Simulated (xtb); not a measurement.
# Molecular dynamics, with input and output: CoCl$_{5}$F (charge −3)

The run: molecular dynamics of CoCl$_{5}$F, charge −3, multiplicity 5. Method and program: GFN1-xTB (xtb 6.7.1 later snapshot).

The starting geometry was optimised with GFN1-xTB.

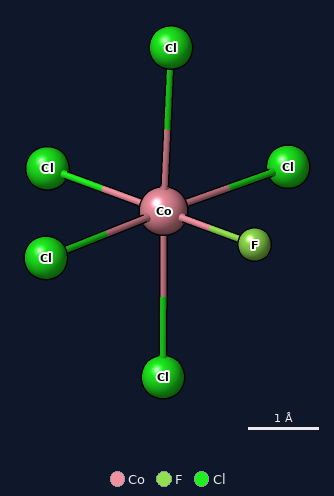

**Figure 1.** The structure as given in the input (ball-and-stick view, seen at a tilt). Sticks mark near contacts.

## Results in brief

| quantity | value |
| --- | --- |
| outcome | finished |
| trajectory | 10 frames kept, 180 fs |
| electrons treated | 54 |
| potential energy (first step) | −30.455770 hartree |
| dispersion energy (first step) | −0.005089 hartree |
| basis functions (first step) | 64 |
| hardware | 1 thread of Arm Neoverse V1, 24 GiB of memory available, shared host |
| wall time | 2.7 s |
| peak memory | 0.074 GiB |

## Notes

Settings noted for this run: method = gfn1-xtb; task = md; geo = {"prev": "A"}; x = {"md_temperature": 300, "md_time": 0.2, "time_step": 1, "md_dump": 20, "hydrogen_mass": 1, "shake": 0, "nvt": "false"}. Also noted for this run: no spin polarisation: high-spin states lie too high. So short a trajectory is not equilibrated.

## The input (geom.xyz)
```
7
start
Co    -0.000373    -0.000215     0.031873
F     -0.018583    -0.010090     1.823721
Cl     0.023013     0.012537    -2.254059
Cl     2.550903     0.005817     0.125675
Cl    -2.553045    -0.006897     0.073557
Cl    -0.007463     2.551490     0.113678
Cl     0.005538    -2.552641     0.085554
```

## File input.inp
```
$md
   temp=300
   time=0.2
   step=1
   dump=20
   hmass=1
   shake=0
   nvt=false
$end
```

Run as:
```bash
xtb geom.xyz --md --gfn1 --chrg -3 -u 4 -I input.inp -P 1 > run.log 2> xtb.err
```

## The program's output
```
* xtb version 6.7.1
   ID    Z sym.   atoms
    1   27 Co     1
    2    9 F      2
    3   17 Cl     3-7

           -------------------------------------------------
          |                Calculation Setup                |
           -------------------------------------------------

          program call               : xtb geom.xyz --md --gfn1 --chrg -3 -u 4 -I input.inp -P 1
          coordinate file            : geom.xyz
          omp threads                :                     1

molecular fragmentation (1/2 indicates fragments):
1111112
# atoms in fragment 1/2:     6     1
 fragment masses (1/2) :      219.74       35.45
CMA distance (Bohr)    :   5.621
constraining FC (au)   :  0.0500
########################################################################
[WARNING] Please study the warnings concerning your input carefully
-1- prog_main_parseArguments: The use of '--gfn1' is discouraged, please use '--gfn 1' next time
########################################################################

           -------------------------------------------------
          |                 G F N 1 - x T B                 |
           -------------------------------------------------

      * Hamiltonian:
        H0-scaling (s, p, d)           1.850000    2.250000    2.000000
        zeta-weighting                 0.000000
      * Dispersion:
        s8                             2.400000
        a1                             0.630000
        a2                             5.000000
        s9                             0.000000
      * Repulsion:
        kExp                           1.500000
        rExp                           1.000000
      * Coulomb:
        alpha                          2.000000
        third order                    atomic
        anisotropic                    false
      * Halogen bond correction:
        rad-scale                      1.300000
        damping                        0.440000

          ...................................................
          :                      SETUP                      :
          :.................................................:
          :  # basis functions                  64          :
          :  # atomic orbitals                  58          :
          :  # shells                           20          :
          :  # electrons                        54          :
          :  # halogen bonds                     0          :
          :  max. iterations                   250          :
          :  Hamiltonian                  GFN1-xTB          :
          :  restarted?                      false          :
          :  GBSA solvation                  false          :
          :  PC potential                    false          :
          :  electronic temp.          300.0000000     K    :
          :  accuracy                    1.0000000          :
          :  -> integral cutoff          0.2500000E+02      :
          :  -> integral neglect         0.1000000E-07      :
          :  -> SCF convergence          0.1000000E-05 Eh   :
          :  -> wf. convergence          0.2000000E-04 e    :
          :  Broyden damping             0.4000000          :
          :  net charge                         -3          :
          :  unpaired electrons                  4          :
          ...................................................

 iter      E             dE          RMSdq      gap      omega  full diag
   1    -30.3038934 -0.303039E+02  0.896E+00    7.32       0.0  T
   2    -29.5087134  0.795180E+00  0.107E+01    8.55       1.0  T
   3    -30.3666996 -0.857986E+00  0.509E+00    8.74       1.0  T
   4    -30.3826215 -0.159220E-01  0.315E+00    8.94       1.0  T
   5    -29.7505057  0.632116E+00  0.101E+01    8.95       1.0  T
   6    -30.4365696 -0.686064E+00  0.119E+00    8.50       1.0  T
   7    -30.4496908 -0.131211E-01  0.700E-01    8.72       1.0  T
   8    -30.4526076 -0.291682E-02  0.342E-01    8.69       1.0  T
   9    -30.4528718 -0.264153E-03  0.206E-01    8.68       1.0  T
  10    -30.4532216 -0.349814E-03  0.109E-01    8.70       1.0  T
  11    -30.4532365 -0.149613E-04  0.951E-02    8.70       1.0  T
  12    -30.4532623 -0.257703E-04  0.607E-02    8.70       1.0  T
  13    -30.4532748 -0.125302E-04  0.316E-02    8.70       1.2  T
  14    -30.4532785 -0.363829E-05  0.146E-02    8.70       2.6  T
  15    -30.4532794 -0.927611E-06  0.325E-03    8.70      11.6  T
  16    -30.4532795 -0.479338E-07  0.169E-04    8.70     224.2  T
  17    -30.4532795 -0.161638E-09  0.143E-05    8.70    2644.4  T

   *** convergence criteria satisfied after 17 iterations ***

         #    Occupation            Energy/Eh            Energy/eV
      -------------------------------------------------------------
         1        2.0000           -0.4726127             -12.8604
       ...           ...                  ...                  ...
        23        2.0000           -0.0661644              -1.8004
        24        2.0000           -0.0661644              -1.8004
        25        1.9938           -0.0400209              -1.0890
        26        1.0031           -0.0297203              -0.8087
        27        1.0031           -0.0297203              -0.8087
        28        1.0000           -0.0156437              -0.4257
        29        1.0000            0.0175526               0.4776 (HOMO)
        30                          0.3373826               9.1806 (LUMO)
        31                          0.3965004              10.7893
        32                          0.3965005              10.7893
        33                          0.3997578              10.8780
        34                          0.3998780              10.8812
       ...                                ...                  ...
        58                          0.9646303              26.2489
      -------------------------------------------------------------
                  HL-Gap            0.3198300 Eh            8.7030 eV
             Fermi-level            0.0711331 Eh            1.9356 eV

 SCC (total)                   0 d,  0 h,  0 min,  0.019 sec
 SCC setup                      ...        0 min,  0.000 sec (  0.431%)
 Dispersion                     ...        0 min,  0.000 sec (  0.151%)
 classical contributions        ...        0 min,  0.000 sec (  0.034%)
 integral evaluation            ...        0 min,  0.004 sec ( 19.474%)
 iterations                     ...        0 min,  0.009 sec ( 47.558%)
 molecular gradient             ...        0 min,  0.006 sec ( 31.043%)
 printout                       ...        0 min,  0.000 sec (  1.229%)

         :::::::::::::::::::::::::::::::::::::::::::::::::::::
         ::                     SUMMARY                     ::
         :::::::::::::::::::::::::::::::::::::::::::::::::::::
         :: total energy             -30.455769889037 Eh    ::
         :: gradient norm              0.000037049145 Eh/a0 ::
         :: HOMO-LUMO gap              8.703017167260 eV    ::
         ::.................................................::
         :: SCC energy               -30.453279455828 Eh    ::
         :: -> electrostatic           0.670502276642 Eh    ::
         :: repulsion energy           0.002599047184 Eh    ::
         :: dispersion energy         -0.005089480393 Eh    ::
         :: halogen bond corr.         0.000000000000 Eh    ::
         :: add. restraining           0.000000000000 Eh    ::
         :: total charge              -3.000000000000 e     ::
         :::::::::::::::::::::::::::::::::::::::::::::::::::::

           -------------------------------------------------
          |                Property Printout                |
           -------------------------------------------------

    * Orbital Energies and Occupations

         #    Occupation            Energy/Eh            Energy/eV
      -------------------------------------------------------------
         1        2.0000           -0.4726127             -12.8604
       ...           ...                  ...                  ...
        17        2.0000           -0.0739689              -2.0128
        18        2.0000           -0.0728408              -1.9821
        19        2.0000           -0.0692869              -1.8854
        20        2.0000           -0.0692727              -1.8850
        21        2.0000           -0.0692724              -1.8850
        22        2.0000           -0.0680358              -1.8513
        23        2.0000           -0.0661644              -1.8004
        24        2.0000           -0.0661644              -1.8004
        25        1.9938           -0.0400209              -1.0890
        26        1.0031           -0.0297203              -0.8087
        27        1.0031           -0.0297203              -0.8087
        28        1.0000           -0.0156437              -0.4257
        29        1.0000            0.0175526               0.4776 (HOMO)
        30                          0.3373826               9.1806 (LUMO)
        31                          0.3965004              10.7893
        32                          0.3965005              10.7893
        33                          0.3997578              10.8780
        34                          0.3998780              10.8812
        35                          0.4102801              11.1643
        36                          0.4102801              11.1643
        37                          0.4114855              11.1971
        38                          0.4158306              11.3153
        39                          0.4161306              11.3235
        40                          0.4167707              11.3409
       ...                                ...                  ...
        58                          0.9646303              26.2489
      -------------------------------------------------------------
                  HL-Gap            0.3198300 Eh            8.7030 eV
             Fermi-level            0.0711331 Eh            1.9356 eV

  Mulliken/CM5 charges         n(s)   n(p)   n(d)
     1      0.65160  0.81739   0.233  1.085  7.030
     2     -0.34730 -0.41030   1.845  5.502  0.000
     3     -0.50061 -0.53472   1.919  5.589 -0.007
     4     -0.70091 -0.71808   1.946  5.761 -0.006
     5     -0.70094 -0.71811   1.946  5.761 -0.006
     6     -0.70092 -0.71809   1.946  5.761 -0.006
     7     -0.70092 -0.71809   1.946  5.761 -0.006

Wiberg/Mayer (AO) data.
largest (>0.10) Wiberg bond orders for each atom

 ---------------------------------------------------------------------------
     #   Z sym  total        # sym  WBO       # sym  WBO       # sym  WBO
 ---------------------------------------------------------------------------
     1  27      3.623 --     2      1.031     3      0.768     4      0.456
                             7      0.456     6      0.456     5      0.456
     2   9      1.127 --     1      1.031
     3  17      0.856 --     1      0.768
     4  17      0.507 --     1      0.456
     5  17      0.507 --     1      0.456
     6  17      0.507 --     1      0.456
     7  17      0.507 --     1      0.456
 ---------------------------------------------------------------------------

Topologies differ in total number of bonds
Writing topology from bond orders to xtbtopo.mol

 dipole moment from electron density (au)
     X       Y       Z
  -0.0056  -0.0031   0.5451  total (Debye):    1.385

           -------------------------------------------------
          | TOTAL ENERGY              -30.455769889037 Eh   |
          | GRADIENT NORM               0.000037049145 Eh/α |
          | HOMO-LUMO GAP               8.703017167260 eV   |
           -------------------------------------------------
           -------------------------------------------------
          |               Molecular Dynamics                |
           -------------------------------------------------
 trajectories on xtb.trj or xtb.trj.<n>

 MD time /ps        :    0.20
 dt /fs             :    1.00
 SCC accuracy       :    2.00
 temperature /K     :  300.00
 max steps          :   200
 block length (av.) :  5000
 dumpstep(trj) /fs  :   20.00    20
 dumpstep(coords)/fs: 1000.00  1000
 H atoms mass (amu) :     1
 # deg. of freedom  :    21
 SHAKE off
         time (ps)    <Epot>      Ekin   <T>   T     Etot       error
      0    0.00      0.00000   0.0200    0.    0.   -30.43582    0.0000
 average properties
 Epot               :  -30.297013987840682
 Epot (accurate SCC):  -30.448310119001842
 Ekin               :   7.6933549067229011E-003
 Etot               :  -30.289320632933961
 T                  :   231.36872631675044
 normal exit of md()

------------------------------------------------------------------------
------------------------------------------------------------------------
 total:
 *  cpu-time:     0 d,  0 h,  0 min,  2.620 sec
 * ratio c/w:     1.000 speedup
 SCF:
 *  cpu-time:     0 d,  0 h,  0 min,  0.019 sec
 * ratio c/w:     1.000 speedup
 MD:
 *  cpu-time:     0 d,  0 h,  0 min,  2.594 sec
 * ratio c/w:     1.000 speedup
```

## Standard error
```
normal termination of xtb
```

## Trajectory as extended XYZ (Å, eV, eV/Å), 10 frames, from step=0 to step=9
```
7
Properties=species:S:1:pos:R:3 step=0 time_fs=0.0 energy=-828.74372
Co   -0.0004   -0.0002    0.0319
F    -0.0186   -0.0101    1.8237
Cl    0.0230    0.0125   -2.2541
Cl    2.5509    0.0058    0.1257
Cl   -2.5530   -0.0069    0.0736
Cl   -0.0075    2.5515    0.1137
Cl    0.0055   -2.5526    0.0856
7
Properties=species:S:1:pos:R:3 step=1 time_fs=20.0 energy=-828.60296
Co   -0.0629   -0.0594    0.0412
F    -0.1049    0.0891    1.8550
Cl    0.0611    0.0751   -2.3659
Cl    2.6106   -0.0375    0.1221
Cl   -2.6288    0.0262    0.1264
Cl    0.0237    2.6162    0.1298
Cl    0.1062   -2.6227    0.1186
7
Properties=species:S:1:pos:R:3 step=2 time_fs=40.0 energy=-828.44408
Co   -0.1069   -0.1026    0.0466
F    -0.1724    0.1596    1.7983
Cl    0.0846    0.1279   -2.4183
Cl    2.6322   -0.0813    0.1177
Cl   -2.6739    0.0447    0.1673
Cl    0.0476    2.6522    0.1383
Cl    0.1917   -2.6523    0.1474
7
Properties=species:S:1:pos:R:3 step=3 time_fs=60.0 energy=-828.43144
Co   -0.1185   -0.1229    0.0238
F    -0.2082    0.1896    1.7168
Cl    0.0871    0.1636   -2.3870
Cl    2.6063   -0.1267    0.1190
Cl   -2.6841    0.0421    0.1894
Cl    0.0640    2.6589    0.1399
Cl    0.2473   -2.6290    0.1727
7
Properties=species:S:1:pos:R:3 step=4 time_fs=80.0 energy=-828.55209
Co   -0.0900   -0.1219   -0.0435
F    -0.2057    0.1863    1.7029
Cl    0.0657    0.1781   -2.2824
Cl    2.5412   -0.1697    0.1251
Cl   -2.6740    0.0142    0.1863
Cl    0.0740    2.6518    0.1329
Cl    0.2650   -2.5654    0.1912
7
Properties=species:S:1:pos:R:3 step=5 time_fs=100.0 energy=-828.53115
Co   -0.0275   -0.1000   -0.0900
F    -0.1653    0.1464    1.6943
Cl    0.0239    0.1758   -2.1629
Cl    2.4610   -0.2030    0.1309
Cl   -2.6624   -0.0381    0.1550
Cl    0.0816    2.6522    0.1152
Cl    0.2423   -2.4928    0.1971
7
Properties=species:S:1:pos:R:3 step=6 time_fs=120.0 energy=-828.57481
Co    0.0496   -0.0679   -0.0434
F    -0.1065    0.0920    1.6784
Cl   -0.0333    0.1715   -2.1434
Cl    2.4121   -0.2179    0.1327
Cl   -2.6686   -0.1091    0.1006
Cl    0.0927    2.6806    0.0892
Cl    0.1837   -2.4553    0.1872
7
Properties=species:S:1:pos:R:3 step=7 time_fs=140.0 energy=-828.67134
Co    0.1192   -0.0358    0.0388
F    -0.0669    0.0676    1.7796
Cl   -0.1005    0.1666   -2.2188
Cl    2.4348   -0.2124    0.1300
Cl   -2.6992   -0.1905    0.0371
Cl    0.1132    2.7373    0.0640
Cl    0.1016   -2.4715    0.1631
7
Properties=species:S:1:pos:R:3 step=8 time_fs=160.0 energy=-828.55032
Co    0.1601   -0.0118    0.0977
F    -0.0504    0.0789    1.9352
Cl   -0.1603    0.1547   -2.2846
Cl    2.5097   -0.1908    0.1230
Cl   -2.7386   -0.2729   -0.0210
Cl    0.1466    2.7956    0.0466
Cl    0.0156   -2.5030    0.1301
7
Properties=species:S:1:pos:R:3 step=9 time_fs=180.0 energy=-828.46269
Co    0.1660   -0.0056    0.1430
F    -0.0298    0.1070    1.9563
Cl   -0.1954    0.1362   -2.2785
Cl    2.5816   -0.1586    0.1139
Cl   -2.7731   -0.3475   -0.0646
Cl    0.1927    2.8294    0.0400
Cl   -0.0538   -2.5015    0.0967
```

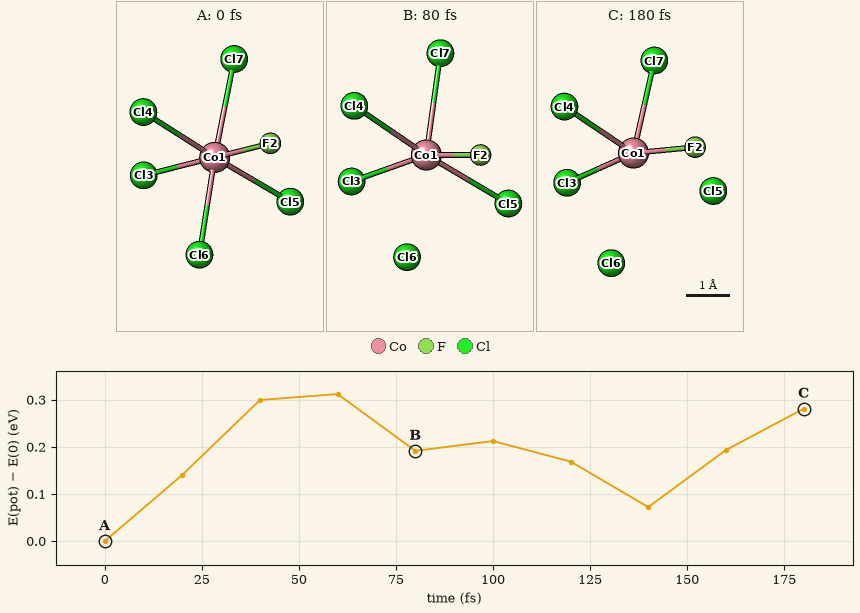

**Figure 2.** Frames of the molecular dynamics (ball-and-stick, seen at a tilt) above the curves, on which the letters mark them. The trajectory kept here has 10 frames over 180 fs. The potential energy ends 0.281 eV above its first value. After an unweighted best fit of the last frame on the first, the root-mean-square displacement is 0.26 Å, and Cl5 has moved furthest (0.45 Å).
